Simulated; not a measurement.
CH7FN2SSi: several calculations on one system

Part 1: Relaxation

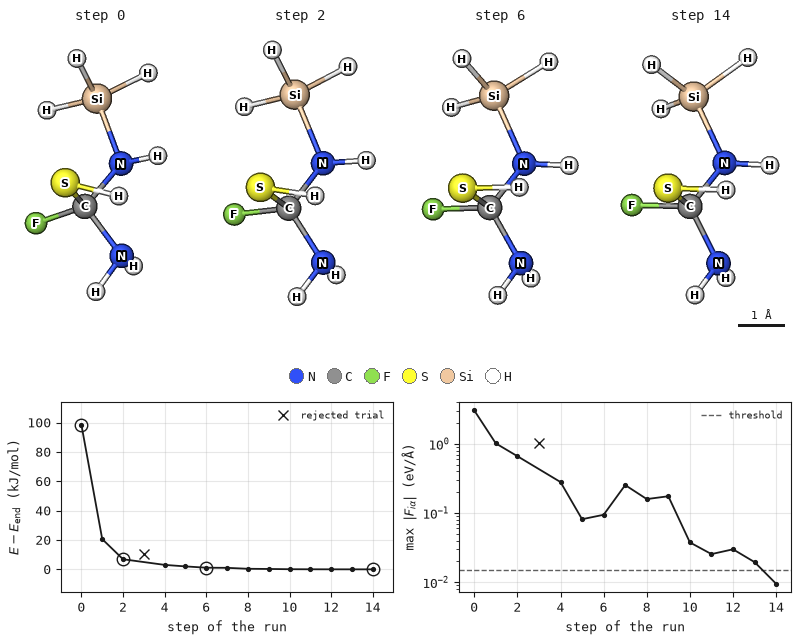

Frames of a relaxation of CH7FN2SSi, marked on the history of the run. A ball-and-stick model, seen from a free direction.

The run was meant to prepare an end point of a later path (torsion) calculation, from a guessed geometry; whether the relaxed structure still is that end point isn't judged here.

Theory: RKS PBE/def2-SVP.

The input:
```yaml
crystal:
  periodic: [false, false, false]
  atoms:
    - { symbol: "N", position_ang: [-1.4063, 1.1284, -0.5122] }
    - { symbol: C, position_ang: [-0.7398, -0.0524, -0.3754] }
    - { symbol: F, position_ang: [-1.5591, -0.8658, 0.3365] }
    - { symbol: S, position_ang: [-0.3312, -0.7215, -1.9871] }
    - { symbol: "N", position_ang: [0.4055, 0.3235, 0.3608] }
    - { symbol: Si, position_ang: [1.4598, -0.7154, 1.1548] }
    - { symbol: H, position_ang: [-1.5657, 1.4942, 0.4357] }
    - { symbol: H, position_ang: [-2.3402, 0.9137, -0.8514] }
    - { symbol: H, position_ang: [-0.0952, 0.4633, -2.4943] }
    - { symbol: H, position_ang: [0.9253, 0.9776, -0.1777] }
    - { symbol: H, position_ang: [2.1584, -1.5169, 0.1456] }
    - { symbol: H, position_ang: [0.7188, -1.5863, 2.1011] }
    - { symbol: H, position_ang: [2.39, 0.1228, 1.8786] }
basis:
  gaussian: { orbitals: def2-SVP }
hamiltonian:
  xc: pbe
relax:
  f_tol: 0.015
  max_steps: 40
output:
  orbitals: {}
```

Command:
```bash
dft run input.yaml --threads 2 --pin off --max-ram 3072MiB --backend cpu --events-out ev --progress --plain --runs-dir out
```

Describe the path.

The energy falls by 98.5 kJ/mol in 13 accepted moves (14 points after the start). The largest force component goes from 3 to 0.0095 eV/Å. The line search rejected the trial step at point 3 of the run, counted from 0. H11 moves most after the best rigid fit: 0.60 Å. By element the largest moves are H 0.60 Å, F 0.43 Å, S 0.20 Å, N 0.19 Å, C 0.11 Å, Si 0.09 Å. Near-neighbour distances that change, for instance: C2–S4 1.792 → 1.899 Å, N5–Si6 1.680 → 1.768 Å, C2–F3 1.356 → 1.425 Å, Si6–H13 1.446 → 1.503 Å. Bond angles that change, for instance: F3–C2–S4 112.7° → 100.1°, Si6–N5–H10 109.6° → 120.2°, N1–C2–F3 106.1° → 114.6°. Among other motions, groups turn about N5–Si6 by about 35°, C2–S4 by about 20°. Cost: 54 s on 2 threads of Arm Neoverse V1, on a shared host, peak memory 0.19 GiB. From step 0 to 2: H10 moves most (0.30 Å), energy −91.6 kJ/mol. From step 2 to 6: H11 moves most (0.30 Å), energy −5.77 kJ/mol. From step 6 to 14: H11 moves most (0.30 Å), energy −1.12 kJ/mol.

Part 2: Relaxation

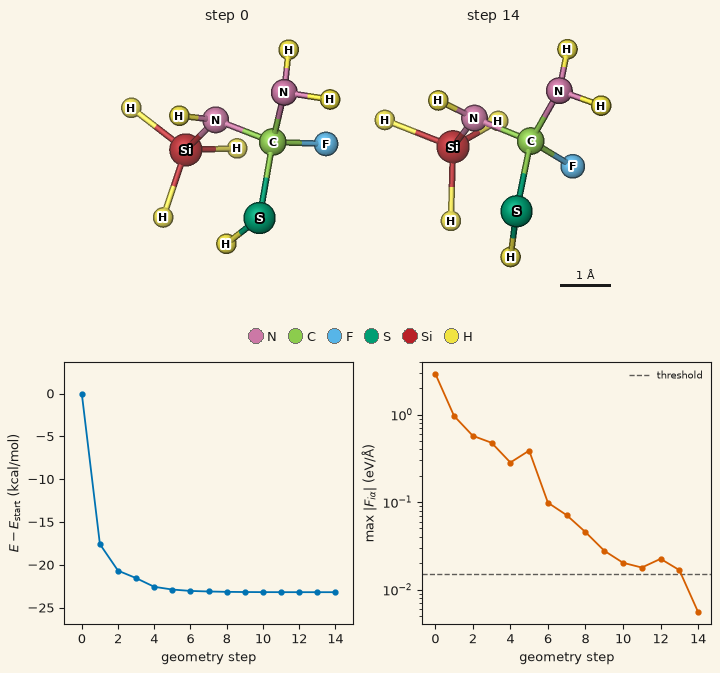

First and last geometry of a relaxation of CH7FN2SSi, with the history of the run. A ball-and-stick model, seen from a free direction.

The run was meant to prepare an end point of a later path (torsion) calculation, from a guessed geometry; whether the relaxed structure still is that end point isn't judged here.

Theory: RKS PBE/def2-SVP. Settings: no spin polarisation; force threshold 0.015 eV/Å; at most 40 steps.

**Read the history and describe the run.**

It converged. Over 14 geometry steps the energy falls by 23.2 kcal/mol. Largest force component: 2.9 eV/Å at the start, 0.0055 eV/Å at the end. The atom that moves furthest after the best rigid fit is an H atom (0.65 Å). Largest moves by element: H 0.65 Å, F 0.62 Å, S 0.46 Å, N 0.19 Å, C 0.18 Å, Si 0.15 Å. Some distances before and after: C–S 1.792 → 1.886 Å, N–Si 1.680 → 1.765 Å, C–F 1.356 → 1.430 Å, H–Si 1.446 → 1.503 Å. Bond angles that change, for instance: Si–N–H 109.6° → 119.2°, N–C–N 102.6° → 111.5°, F–C–N 112.1° → 103.8°. Among other motions, groups turn about C–S by about 40°, N–Si by about 25°. The run took 54 s on 2 threads of Arm Neoverse V1, with other jobs on the host, peak memory 0.19 GiB.

Part 3: Path

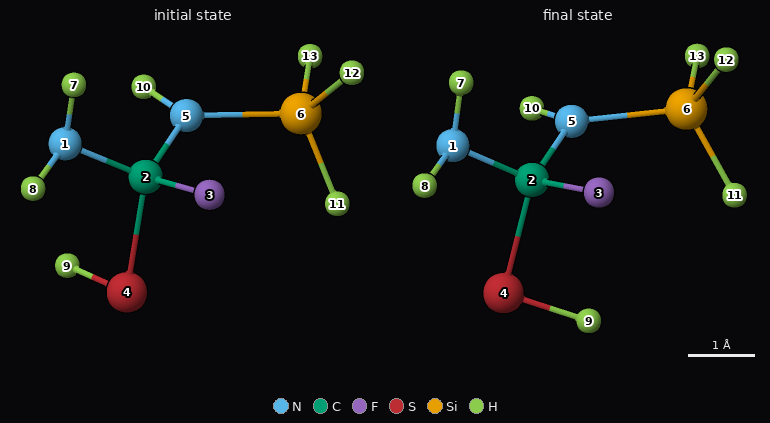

The two relaxed end points of a path for CH$_{7}$FN$_{2}$SSi. A ball-and-stick model, seen from a free direction.

Theory: RKS PBE/def2-SVP.

Settings: 5 movable images; climbing image; force threshold 0.05 eV/Å; iteration limit 60.

Start:
```xyz
13

N    -1.5886    1.1336   -0.4678
C    -0.6932    0.0501   -0.3923
F    -1.2233   -1.1136    0.2372
S    -0.4043   -0.6213   -2.1448
N     0.4501    0.3918    0.3656
Si    1.4677   -0.7994    1.1843
H    -1.8728    1.4453    0.4693
H    -2.4011    0.9213   -1.0542
H     0.1046    0.5535   -2.6110
H     0.8188    1.3197    0.1496
H     1.7971   -1.9687    0.2998
H     0.8457   -1.3069    2.4535
H     2.7196   -0.0401    1.5258
```

End:
```xyz
13

N    -1.6871    1.2190   -0.3024
C    -0.6756    0.2556   -0.4670
F    -1.0646   -1.0680   -0.0910
S    -0.3458    0.1936   -2.3234
N     0.4454    0.5292    0.3624
Si    1.4237   -0.7388    1.1041
H    -1.9156    1.3496    0.6891
H    -2.5221    1.0176   -0.8614
H     0.2705   -1.0189   -2.2643
H     0.8701    1.4395    0.1712
H     1.8875   -1.7857    0.1238
H     0.7122   -1.4224    2.2348
H     2.6217   -0.0050    1.6391
```

### Predict the minimum-energy path and its barrier.

Forward barrier 9.8 kJ/mol, backward barrier 11.7 kJ/mol, with image 4 at the top; the reaction energy is −1.8 kJ/mol. The motion is a rotation about the C2–S4 bond by about 140°. No bond forms or breaks between the ends. Bond angles that change up to the highest image, for instance: F3–C2–S4 100.1° → 104.8°. The band converged in 10 iterations, with a climbing image at the top. At the top, the vibrational analysis gives one imaginary mode (221i cm⁻¹), as a transition state must have.

Energies of the converged images:

```
image  path (Å)  E (kJ/mol)
    0      0.00         0.0
    1      0.35         1.0
    2      0.69         4.2
    3      1.04         8.2
    4      1.39         9.8
    5      2.04         3.4
    6      2.70        -1.8
```

The geometry at the top of the path:

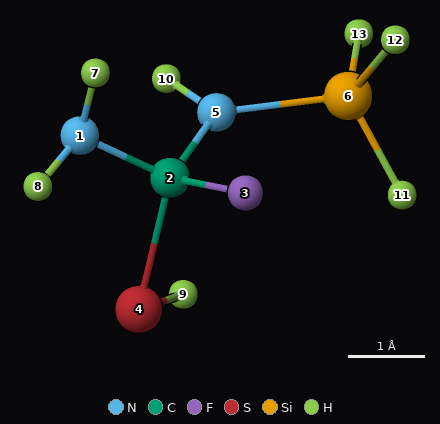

The run took 2.7 min on 2 threads of Arm Neoverse V1 (shared host), peak memory 0.18 GiB.
